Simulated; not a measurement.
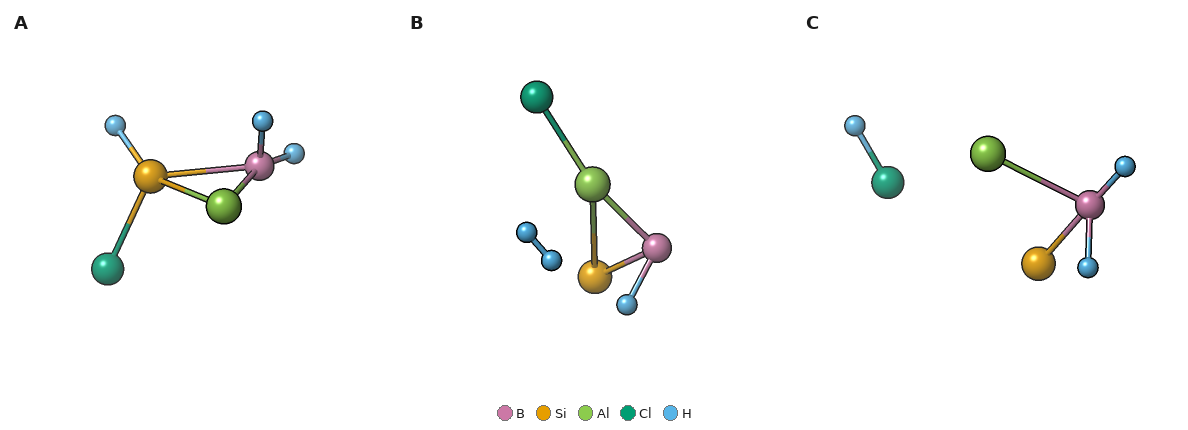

3 stationary structures of one formula. Geometries: PBE0-D4/def2-TZVP. Electronic energies: r2SCAN-D4/def2-TZVPP, without zero-point energy. No frequency run is at hand to confirm each as a minimum. Each is one conformer, not always the lowest.

Which structure is the most stable?

A is lowest (C1); B lies 25.8 kcal/mol above it (C1), C lies 42.6 kcal/mol above it (C1).

Timing: 3 timed runs behind this (r2SCAN-D4/def2-TZVPP; inputs of 7 atoms) needed 7 to 7.5 s of wall time each, on 2 threads of Arm Neoverse V1. The hosts were shared with other jobs. The program was a development build.
